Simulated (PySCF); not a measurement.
# C₅H₇B: core binding energies at several levels of theory

How much do the core binding energies of C₅H₇B (`BC1=CC/1=C/C`) depend on the level of theory, and what does each level cost?

Computed with PySCF 2.14.0, with density-fitted response routines of our own, on a single molecule in the gas phase. Atoms count from 0, in the outputs and in this text.

### Step 1. The molecule as given

13 atoms, charge 0, multiplicity 1; geometry from: GFN2-xTB. The atoms were then displaced at random by about 0.01 Å, so the start is not that level's minimum.

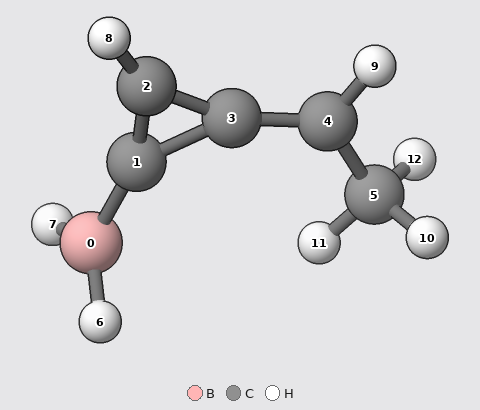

As it starts; boron pink, carbon grey, hydrogen white, atoms numbered.

### Step 2. Relaxing the molecule at PBE0-D3(BJ)/def2-SVP

What the job is given:

```
{"job": {"xc": "PBE0", "basis": "def2-SVP", "d3": "d3bj", "grid": 1, "shake": 0.01, "kind": "geom"}, "charge": 0, "multiplicity": 1}
B      2.079520    -1.027830    -0.161120
C      1.409810     0.333200    -0.092680
C      1.230420     1.660110    -0.057670
C      0.071140     0.936470     0.017940
C     -1.250520     0.699670     0.113720
C     -1.856840    -0.661480     0.104750
H      2.021470    -1.610090    -1.165630
H      2.575670    -1.459820     0.780510
H      1.721850     2.615260    -0.115740
H     -1.934930     1.533780     0.251060
H     -2.541620    -0.780710    -0.729570
H     -1.067130    -1.420370     0.035420
H     -2.453020    -0.835070     1.008680
```

On the command line:

```console
$ OMP_NUM_THREADS=1 python probes_run.py task.json out
```

The driver reads the jobs from task.json and runs them one after another.

The log of the run:

```text
step   0  E = -219.02958782  max force = 0.051006
step   1  E = -219.03194882  max force = 0.015853
step   2  E = -219.03297547  max force = 0.013989
step   3  E = -219.03389305  max force = 0.010541
step   4  E = -219.03451904  max force = 0.005052
step   5  E = -219.03475394  max force = 0.003815
step   6  E = -219.03483992  max force = 0.002144
step   7  E = -219.03490426  max force = 0.001730
step   8  E = -219.03493099  max force = 0.001406
step   9  E = -219.03495301  max force = 0.000970
step  10  E = -219.03496549  max force = 0.000759
step  11  E = -219.03497541  max force = 0.000569
step  12  E = -219.03498103  max force = 0.000410
optimisation converged
```

It took 64 s on 1 thread of Arm Neoverse V1, shared host; peak memory 0.51 GiB.

Along the way:

```tsv
step	energy from step 0 (eV)	largest force component (eV/Å)
0	0.0000	2.6228
1	-0.0642	0.8152
2	-0.0922	0.7193
3	-0.1172	0.5420
4	-0.1342	0.2598
5	-0.1406	0.1962
6	-0.1429	0.1102
7	-0.1447	0.0890
8	-0.1454	0.0723
9	-0.1460	0.0499
10	-0.1463	0.0390
11	-0.1466	0.0293
12	-0.1468	0.0211
```

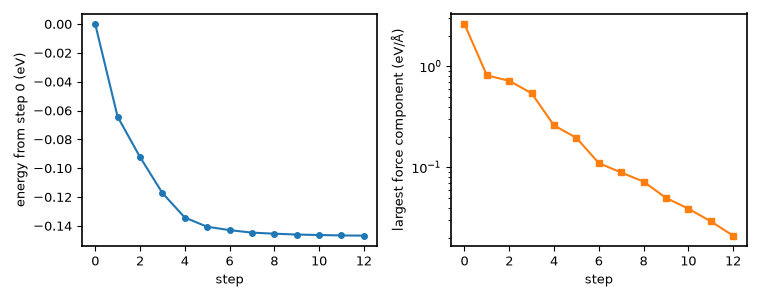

Energy and force, step by step.

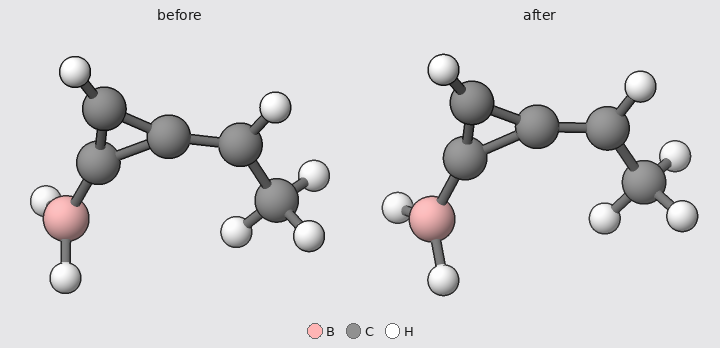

The geometry before (left) and after (right).

Distances of close pairs at the start and the end, largest changes first:

```tsv
bond	before (Å)	after (Å)	change (Å)
B0–H7	1.149	1.207	+0.059
B0–H6	1.163	1.208	+0.046
C2–C3	1.369	1.406	+0.037
C5–H10	1.086	1.104	+0.018
C1–C3	1.472	1.490	+0.017
C3–C4	1.346	1.331	-0.015
C2–H8	1.076	1.089	+0.013
B0–C1	1.518	1.508	-0.010
```

The final coordinates are the input of the step that follows.

```tsv
at the end point	value
point group (found at 0.08 Å tolerance)	C1
rotational constants (GHz, main isotopes)	6.217, 2.710, 1.939
dipole moment (D)	1.18
```

### Step 3. Core-electron binding energies: SCAN, X2C

What the job is given:

```
{"job": {"kind": "xps"}, "charge": 0, "multiplicity": 1}
B      1.997804    -0.980240    -0.458989
C      1.332272     0.350391    -0.211421
C      1.142049     1.665806    -0.128557
C     -0.014791     0.901925     0.105282
C     -1.289436     0.649395     0.395471
C     -1.895581    -0.717479     0.440985
H      1.717489    -1.596859    -1.459369
H      2.748952    -1.458640     0.356307
H      1.604658     2.635271    -0.306837
H     -1.928594     1.507866     0.629401
H     -2.681347    -0.850317    -0.323049
H     -1.135344    -1.495113     0.265627
H     -2.366820    -0.925348     1.417005
```

With the program's defaults for keys left out, this is: delta-SCF UKS SCAN, pcX-2 on the ionised atom, pcseg-1 elsewhere, spin-free X2C.

The log of the run:

```text
ground state, core basis on atom 0 (B), 150 functions
  cycle   1  E = -219.31727554  |g| = 4.50e-01
  cycle   2  E = -219.23440514  |g| = 6.73e-01
  cycle   3  E = -219.37146870  |g| = 1.49e-01
  cycle   4  E = -219.37808494  |g| = 5.27e-02
  cycle   5  E = -219.37871298  |g| = 2.64e-02
  cycle   6  E = -219.37887176  |g| = 8.23e-03
  cycle   7  E = -219.37888999  |g| = 3.29e-03
  cycle   8  E = -219.37889349  |g| = 1.39e-03
  cycle   9  E = -219.37889384  |g| = 3.53e-04
  E(ground) = -219.39147714 Eh
hole in B 1s of atom 0
  cycle   1  E = -211.74559301  |g| = 1.15e+00
  cycle   2  E = -209.97785926  |g| = 2.00e+00
  cycle   3  E = -211.84890607  |g| = 6.73e-01
  cycle   4  E = -211.61893855  |g| = 8.15e-01
  cycle   5  E = -212.12534528  |g| = 2.78e-01
  cycle   6  E = -212.16730631  |g| = 2.55e-01
  cycle   7  E = -212.20902265  |g| = 1.43e-01
  cycle   8  E = -212.21752762  |g| = 1.03e-01
  cycle   9  E = -212.22461329  |g| = 4.75e-02
  cycle  10  E = -212.22621655  |g| = 1.66e-02
  cycle  11  E = -212.22639231  |g| = 8.14e-03
  cycle  12  E = -212.22644177  |g| = 2.47e-03
  cycle  13  E = -212.22644900  |g| = 2.20e-03
  cycle  14  E = -212.22645259  |g| = 1.56e-03
  cycle  15  E = -212.22645456  |g| = 4.05e-04
  E(ion) = -212.23740241 Eh   <S^2> = 1.7228   hole on atom = 1.000   binding energy = 194.672 eV
ground state, core basis on atom 1 (C), 150 functions
  cycle   1  E = -219.39072141  |g| = 5.89e-02
  cycle   2  E = -219.39033819  |g| = 4.15e-02
  cycle   3  E = -219.39014196  |g| = 4.87e-02
  cycle   4  E = -219.39082407  |g| = 4.07e-03
  cycle   5  E = -219.39082827  |g| = 1.15e-03
  cycle   6  E = -219.39082920  |g| = 3.13e-04
  E(ground) = -219.40236071 Eh
hole in C 1s of atom 1
  cycle   1  E = -208.11258912  |g| = 1.52e+00
  cycle   2  E = -206.46210477  |g| = 2.27e+00
  cycle   3  E = -208.42873604  |g| = 6.96e-01
  cycle   4  E = -208.46600080  |g| = 5.93e-01
  cycle   5  E = -208.70022098  |g| = 1.35e-01
  cycle   6  E = -208.70834499  |g| = 7.87e-02
  cycle   7  E = -208.71171913  |g| = 2.39e-02
  cycle   8  E = -208.71235407  |g| = 1.24e-02
  cycle   9  E = -208.71279811  |g| = 1.03e-02
  cycle  10  E = -208.71322558  |g| = 8.22e-03
  cycle  11  E = -208.71343739  |g| = 4.99e-03
  cycle  12  E = -208.71349734  |g| = 2.78e-03
  cycle  13  E = -208.71351099  |g| = 1.09e-03
  cycle  14  E = -208.71351200  |g| = 8.90e-04
  cycle  15  E = -208.71351274  |g| = 4.13e-04
  E(ion) = -208.72305280 Eh   <S^2> = 1.0161   hole on atom = 1.000   binding energy = 290.599 eV
ground state, core basis on atom 2 (C), 150 functions
  cycle   1  E = -219.39092889  |g| = 6.12e-02
  cycle   2  E = -219.39021517  |g| = 5.80e-02
  cycle   3  E = -219.39054969  |g| = 4.46e-02
  cycle   4  E = -219.39109523  |g| = 6.59e-03
  cycle   5  E = -219.39110872  |g| = 1.01e-03
  cycle   6  E = -219.39111019  |g| = 3.33e-04
  E(ground) = -219.40225575 Eh
hole in C 1s of atom 2
  cycle   1  E = -208.09886995  |g| = 1.51e+00
  cycle   2  E = -206.66385598  |g| = 2.18e+00
  cycle   3  E = -208.48375083  |g| = 6.06e-01
  cycle   4  E = -208.55276253  |g| = 4.82e-01
  cycle   5  E = -208.68896575  |g| = 1.14e-01
  cycle   6  E = -208.69508742  |g| = 3.54e-02
  cycle   7  E = -208.69579513  |g| = 1.52e-02
  cycle   8  E = -208.69601162  |g| = 7.56e-03
  cycle   9  E = -208.69615466  |g| = 5.37e-03
  cycle  10  E = -208.69628935  |g| = 3.83e-03
  cycle  11  E = -208.69633990  |g| = 3.08e-03
  cycle  12  E = -208.69636626  |g| = 1.58e-03
  cycle  13  E = -208.69637313  |g| = 9.95e-04
  cycle  14  E = -208.69637546  |g| = 4.59e-04
  E(ion) = -208.70662518 Eh   <S^2> = 0.8854   hole on atom = 1.000   binding energy = 291.043 eV
ground state, core basis on atom 3 (C), 150 functions
  cycle   1  E = -219.39194071  |g| = 5.92e-02
  cycle   2  E = -219.39163662  |g| = 3.86e-02
  cycle   3  E = -219.39145524  |g| = 4.56e-02
  cycle   4  E = -219.39203757  |g| = 7.33e-03
  cycle   5  E = -219.39205195  |g| = 1.12e-03
  cycle   6  E = -219.39205339  |g| = 3.09e-04
  E(ground) = -219.40312438 Eh
hole in C 1s of atom 3
  cycle   1  E = -208.11203560  |g| = 1.52e+00
  cycle   2  E = -206.90844193  |g| = 2.15e+00
  cycle   3  E = -208.59946516  |g| = 4.67e-01
  cycle   4  E = -208.62771346  |g| = 3.75e-01
  cycle   5  E = -208.69671562  |g| = 1.36e-01
  cycle   6  E = -208.70652943  |g| = 2.73e-02
  cycle   7  E = -208.70710238  |g| = 1.47e-02
  cycle   8  E = -208.70736188  |g| = 1.29e-02
  cycle   9  E = -208.70753354  |g| = 7.58e-03
  cycle  10  E = -208.70766857  |g| = 3.70e-03
  cycle  11  E = -208.70769986  |g| = 1.86e-03
  cycle  12  E = -208.70770993  |g| = 1.12e-03
  cycle  13  E = -208.70771316  |g| = 8.93e-04
  cycle  14  E = -208.70771675  |g| = 6.63e-04
  cycle  15  E = -208.70772162  |g| = 3.62e-04
  E(ion) = -208.71723569 Eh   <S^2> = 0.8488   hole on atom = 1.000   binding energy = 290.778 eV
ground state, core basis on atom 4 (C), 150 functions
  cycle   1  E = -219.39058635  |g| = 5.93e-02
  cycle   2  E = -219.39032375  |g| = 3.86e-02
  cycle   3  E = -219.39026083  |g| = 4.09e-02
  cycle   4  E = -219.39069086  |g| = 7.30e-03
  cycle   5  E = -219.39070484  |g| = 1.02e-03
  cycle   6  E = -219.39070422  |g| = 3.93e-04
  E(ground) = -219.40130919 Eh
hole in C 1s of atom 4
  cycle   1  E = -208.16340959  |g| = 1.52e+00
  cycle   2  E = -207.12842003  |g| = 2.02e+00
  cycle   3  E = -208.62903699  |g| = 4.88e-01
  cycle   4  E = -208.69468688  |g| = 3.30e-01
  cycle   5  E = -208.75254646  |g| = 7.58e-02
  cycle   6  E = -208.75444046  |g| = 3.00e-02
  cycle   7  E = -208.75493694  |g| = 9.27e-03
  cycle   8  E = -208.75498419  |g| = 5.28e-03
  cycle   9  E = -208.75500011  |g| = 2.00e-03
  cycle  10  E = -208.75500485  |g| = 9.52e-04
  cycle  11  E = -208.75500670  |g| = 4.49e-04
  E(ion) = -208.76510969 Eh   <S^2> = 0.7753   hole on atom = 1.000   binding energy = 289.426 eV
ground state, core basis on atom 5 (C), 150 functions
  cycle   1  E = -219.38761719  |g| = 5.82e-02
  cycle   2  E = -219.38745183  |g| = 3.10e-02
  cycle   3  E = -219.38735130  |g| = 3.57e-02
  cycle   4  E = -219.38768893  |g| = 8.62e-03
  cycle   5  E = -219.38770768  |g| = 4.43e-04
  E(ground) = -219.39806679 Eh
hole in C 1s of atom 5
  cycle   1  E = -208.15328178  |g| = 1.50e+00
  cycle   2  E = -207.49950497  |g| = 1.79e+00
  cycle   3  E = -208.63032072  |g| = 4.10e-01
  cycle   4  E = -208.65261601  |g| = 3.28e-01
  cycle   5  E = -208.71431109  |g| = 4.42e-02
  cycle   6  E = -208.71501545  |g| = 1.19e-02
  cycle   7  E = -208.71506093  |g| = 9.34e-03
  cycle   8  E = -208.71510985  |g| = 2.60e-03
  cycle   9  E = -208.71511469  |g| = 1.22e-03
  cycle  10  E = -208.71511612  |g| = 9.33e-04
  cycle  11  E = -208.71511719  |g| = 5.68e-04
  cycle  12  E = -208.71511678  |g| = 2.51e-04
  E(ion) = -208.72483967 Eh   <S^2> = 0.7683   hole on atom = 1.000   binding energy = 290.433 eV
```

It took 49 s on 1 thread of Arm Neoverse V1, shared host; peak memory 0.52 GiB.

Binding energies by hole, beside the orbital energy of the ground state; the difference holds orbital relaxation and, for a density functional, its self-interaction error:

```tsv
hole	stands for	environment	ΔSCF (eV)	−ε (eV)	⟨S²⟩
B1s on B0	B0	boron bonded to C, 2 H	194.67 (doubtful)	180.8	1.723
C1s on C1	C1	fully substituted alkene carbon	290.60 (doubtful)	274.5	1.016
C1s on C2	C2	alkene CH	291.04 (doubtful)	274.9	0.885
C1s on C3	C3	fully substituted alkene carbon	290.78	274.6	0.849
C1s on C4	C4	alkene CH	289.43	273.2	0.775
C1s on C5	C5	allylic methyl carbon	290.43	273.3	0.768
```

Doubtful: the ion did not converge, its hole moved, or its ⟨S²⟩ is well above 0.75.

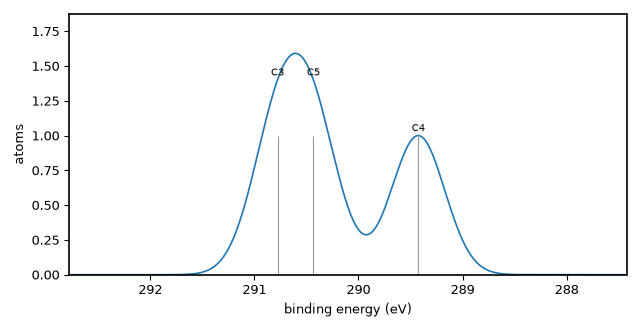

The C1s photoelectron lines, weighted by the number of atoms. Only 3 of the 5 C atoms are covered by sound results. Lines are broadened to a width of 0.60 eV (Gaussian).

### Step 4. Core-electron binding energies: B3LYP, X2C

The job, as its differences from that of step 3:

```diff
@@ -1,2 +1,2 @@
-{"job": {"kind": "xps"}, "charge": 0, "multiplicity": 1}
+{"job": {"kind": "xps", "xc": "B3LYP"}, "charge": 0, "multiplicity": 1}
 B      1.997804    -0.980240    -0.458989
```

With the program's defaults for keys left out, this is: delta-SCF UKS B3LYP, pcX-2 on the ionised atom, pcseg-1 elsewhere, spin-free X2C.

The log of the run:

```text
ground state, core basis on atom 0 (B), 150 functions
  cycle   1  E = -219.48016221  |g| = 3.67e-01
  cycle   2  E = -219.44760347  |g| = 5.05e-01
  cycle   3  E = -219.51908068  |g| = 8.67e-02
  cycle   4  E = -219.52083986  |g| = 3.63e-02
  cycle   5  E = -219.52117720  |g| = 1.04e-02
  cycle   6  E = -219.52120709  |g| = 3.13e-03
  cycle   7  E = -219.52120832  |g| = 6.29e-04
  cycle   8  E = -219.52121007  |g| = 2.44e-04
  E(ground) = -219.52126712 Eh
hole in B 1s of atom 0
  cycle   1  E = -211.87264510  |g| = 1.16e+00
  cycle   2  E = -210.30301648  |g| = 1.91e+00
  cycle   3  E = -212.02253690  |g| = 6.34e-01
  cycle   4  E = -211.87112148  |g| = 7.46e-01
  cycle   5  E = -212.28916150  |g| = 1.93e-01
  cycle   6  E = -212.31263436  |g| = 1.52e-01
  cycle   7  E = -212.32840194  |g| = 7.60e-02
  cycle   8  E = -212.33303550  |g| = 7.12e-02
  cycle   9  E = -212.33787387  |g| = 6.02e-02
  cycle  10  E = -212.34089305  |g| = 3.46e-02
  cycle  11  E = -212.34195200  |g| = 9.20e-03
  cycle  12  E = -212.34204613  |g| = 3.42e-03
  cycle  13  E = -212.34204996  |g| = 2.45e-03
  cycle  14  E = -212.34205396  |g| = 8.86e-04
  cycle  15  E = -212.34205442  |g| = 3.52e-04
  E(ion) = -212.34214169 Eh   <S^2> = 1.6708   hole on atom = 1.000   binding energy = 195.354 eV
ground state, core basis on atom 1 (C), 150 functions
  cycle   1  E = -219.53015044  |g| = 4.46e-02
  cycle   2  E = -219.52994903  |g| = 3.42e-02
  cycle   3  E = -219.53007074  |g| = 2.65e-02
  cycle   4  E = -219.53024968  |g| = 3.39e-03
  cycle   5  E = -219.53025238  |g| = 4.80e-04
  E(ground) = -219.53031772 Eh
hole in C 1s of atom 1
  cycle   1  E = -208.25634631  |g| = 1.52e+00
  cycle   2  E = -206.91540719  |g| = 2.18e+00
  cycle   3  E = -208.66676198  |g| = 5.67e-01
  cycle   4  E = -208.73896222  |g| = 4.14e-01
  cycle   5  E = -208.84055750  |g| = 7.97e-02
  cycle   6  E = -208.84322971  |g| = 3.40e-02
  cycle   7  E = -208.84385106  |g| = 1.02e-02
  cycle   8  E = -208.84399125  |g| = 4.51e-03
  cycle   9  E = -208.84408089  |g| = 4.02e-03
  cycle  10  E = -208.84414481  |g| = 1.58e-03
  cycle  11  E = -208.84415896  |g| = 1.03e-03
  cycle  12  E = -208.84416132  |g| = 5.68e-04
  cycle  13  E = -208.84416170  |g| = 1.68e-04
  E(ion) = -208.84426444 Eh   <S^2> = 0.8349   hole on atom = 1.000   binding energy = 290.782 eV
ground state, core basis on atom 2 (C), 150 functions
  cycle   1  E = -219.53036517  |g| = 4.62e-02
  cycle   2  E = -219.53004562  |g| = 4.16e-02
  cycle   3  E = -219.53030919  |g| = 2.58e-02
  cycle   4  E = -219.53048246  |g| = 2.17e-03
  cycle   5  E = -219.53048354  |g| = 4.74e-04
  E(ground) = -219.53050347 Eh
hole in C 1s of atom 2
  cycle   1  E = -208.24181270  |g| = 1.52e+00
  cycle   2  E = -207.10082317  |g| = 2.08e+00
  cycle   3  E = -208.69839445  |g| = 4.92e-01
  cycle   4  E = -208.75630129  |g| = 3.60e-01
  cycle   5  E = -208.82516124  |g| = 8.48e-02
  cycle   6  E = -208.82827215  |g| = 2.12e-02
  cycle   7  E = -208.82854044  |g| = 6.62e-03
  cycle   8  E = -208.82859939  |g| = 2.97e-03
  cycle   9  E = -208.82862742  |g| = 2.42e-03
  cycle  10  E = -208.82864445  |g| = 1.22e-03
  cycle  11  E = -208.82865026  |g| = 4.07e-04
  E(ion) = -208.82873046 Eh   <S^2> = 0.7978   hole on atom = 1.000   binding energy = 291.210 eV
ground state, core basis on atom 3 (C), 150 functions
  cycle   1  E = -219.53144161  |g| = 4.50e-02
  cycle   2  E = -219.53129683  |g| = 3.15e-02
  cycle   3  E = -219.53141782  |g| = 2.19e-02
  cycle   4  E = -219.53153097  |g| = 3.54e-03
  cycle   5  E = -219.53153468  |g| = 2.83e-04
  E(ground) = -219.53139670 Eh
hole in C 1s of atom 3
  cycle   1  E = -208.25646755  |g| = 1.53e+00
  cycle   2  E = -207.29606025  |g| = 2.05e+00
  cycle   3  E = -208.77789847  |g| = 3.69e-01
  cycle   4  E = -208.80975816  |g| = 2.43e-01
  cycle   5  E = -208.83760094  |g| = 7.52e-02
  cycle   6  E = -208.84043489  |g| = 1.41e-02
  cycle   7  E = -208.84056436  |g| = 4.67e-03
  cycle   8  E = -208.84059927  |g| = 3.88e-03
  cycle   9  E = -208.84061888  |g| = 2.08e-03
  cycle  10  E = -208.84063215  |g| = 9.32e-04
  cycle  11  E = -208.84063424  |g| = 3.27e-04
  E(ion) = -208.84056024 Eh   <S^2> = 0.7787   hole on atom = 1.000   binding energy = 290.912 eV
ground state, core basis on atom 4 (C), 150 functions
  cycle   1  E = -219.52996841  |g| = 4.52e-02
  cycle   2  E = -219.52971123  |g| = 3.76e-02
  cycle   3  E = -219.52991382  |g| = 2.45e-02
  cycle   4  E = -219.53007041  |g| = 1.52e-03
  cycle   5  E = -219.53007098  |g| = 2.14e-04
  E(ground) = -219.52997304 Eh
hole in C 1s of atom 4
  cycle   1  E = -208.30746108  |g| = 1.52e+00
  cycle   2  E = -207.48542896  |g| = 1.93e+00
  cycle   3  E = -208.81307558  |g| = 3.92e-01
  cycle   4  E = -208.85812329  |g| = 2.47e-01
  cycle   5  E = -208.88948517  |g| = 4.95e-02
  cycle   6  E = -208.89038489  |g| = 1.62e-02
  cycle   7  E = -208.89053611  |g| = 3.56e-03
  cycle   8  E = -208.89054452  |g| = 2.22e-03
  cycle   9  E = -208.89054693  |g| = 8.52e-04
  cycle  10  E = -208.89054812  |g| = 3.61e-04
  E(ion) = -208.89043194 Eh   <S^2> = 0.7634   hole on atom = 1.000   binding energy = 289.517 eV
ground state, core basis on atom 5 (C), 150 functions
  cycle   1  E = -219.52742044  |g| = 4.21e-02
  cycle   2  E = -219.52741124  |g| = 1.41e-02
  cycle   3  E = -219.52742263  |g| = 1.20e-02
  cycle   4  E = -219.52745577  |g| = 7.62e-04
  cycle   5  E = -219.52745585  |g| = 3.00e-04
  E(ground) = -219.52754486 Eh
hole in C 1s of atom 5
  cycle   1  E = -208.29681513  |g| = 1.51e+00
  cycle   2  E = -207.80970014  |g| = 1.70e+00
  cycle   3  E = -208.80529384  |g| = 3.10e-01
  cycle   4  E = -208.82626582  |g| = 2.11e-01
  cycle   5  E = -208.85031622  |g| = 2.50e-02
  cycle   6  E = -208.85060005  |g| = 6.45e-03
  cycle   7  E = -208.85062202  |g| = 2.95e-03
  cycle   8  E = -208.85062685  |g| = 1.52e-03
  cycle   9  E = -208.85062904  |g| = 6.66e-04
  cycle  10  E = -208.85062875  |g| = 3.38e-04
  E(ion) = -208.85064400 Eh   <S^2> = 0.7599   hole on atom = 1.000   binding energy = 290.533 eV
```

Run time: 50 s. Hardware: 1 thread of Arm Neoverse V1, shared host; peak memory 0.6 GiB.

The holes in one table. −ε is the ground-state orbital energy:

```tsv
hole	stands for	environment	ΔSCF (eV)	−ε (eV)	⟨S²⟩
B1s on B0	B0	boron bonded to C, 2 H	195.35 (doubtful)	184.4	1.671
C1s on C1	C1	fully substituted alkene carbon	290.78	277.9	0.835
C1s on C2	C2	alkene CH	291.21	278.3	0.798
C1s on C3	C3	fully substituted alkene carbon	290.91	277.9	0.779
C1s on C4	C4	alkene CH	289.52	276.5	0.763
C1s on C5	C5	allylic methyl carbon	290.53	276.7	0.760
```

Doubtful: the ion did not converge, its hole moved, or its ⟨S²⟩ is well above 0.75.

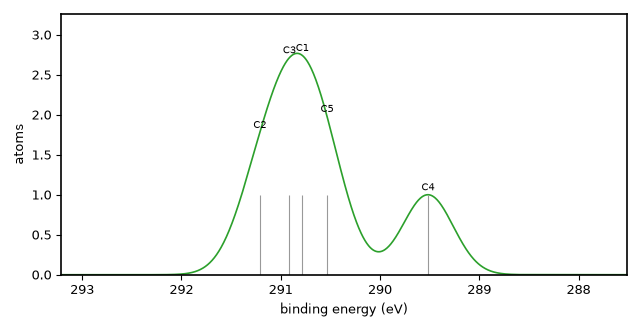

The C1s photoelectron lines, weighted by the number of atoms. Lines are broadened to a width of 0.60 eV (Gaussian).

(Part 1 of 4 ends here.)
